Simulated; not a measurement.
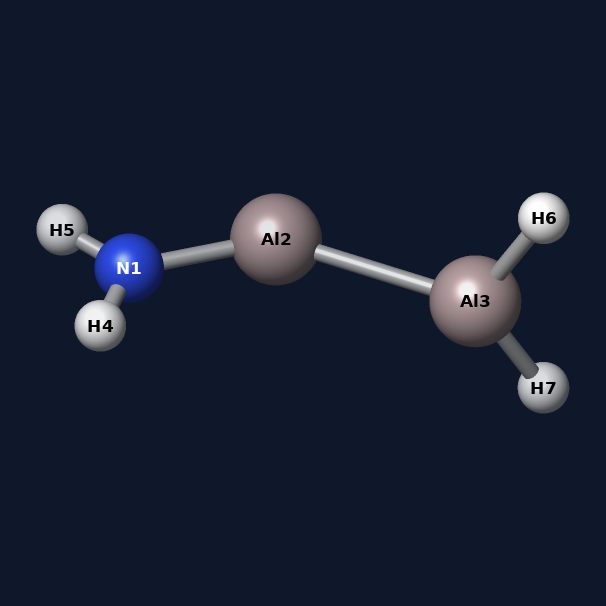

The species is neutral and a spin doublet. The computed structure is the end point of a PBE0-D4/def2-TZVP optimisation. No frequency run is at hand to confirm it as a minimum.

Estimate the angles Al2–N1–H4, Al2–N1–H5, H4–N1–H5, N1–Al2–Al3, Al2–Al3–H6, H6–Al3–H7.

```json
{"angle": "Al2–N1–H4", "degrees": "125.0"}
{"angle": "Al2–N1–H5", "degrees": "125.0"}
{"angle": "H4–N1–H5", "degrees": "110.0"}
{"angle": "N1–Al2–Al3", "degrees": "140.6"}
{"angle": "Al2–Al3–H6", "degrees": "117.6"}
{"angle": "H6–Al3–H7", "degrees": "120.2"}
```

Cost: the PBE0-D4/def2-TZVP relaxation behind this (7 atoms in its input) needed 66 s of wall time on 2 threads of Intel Xeon Platinum 8259CL. The host was shared with other jobs. The program was a development build.
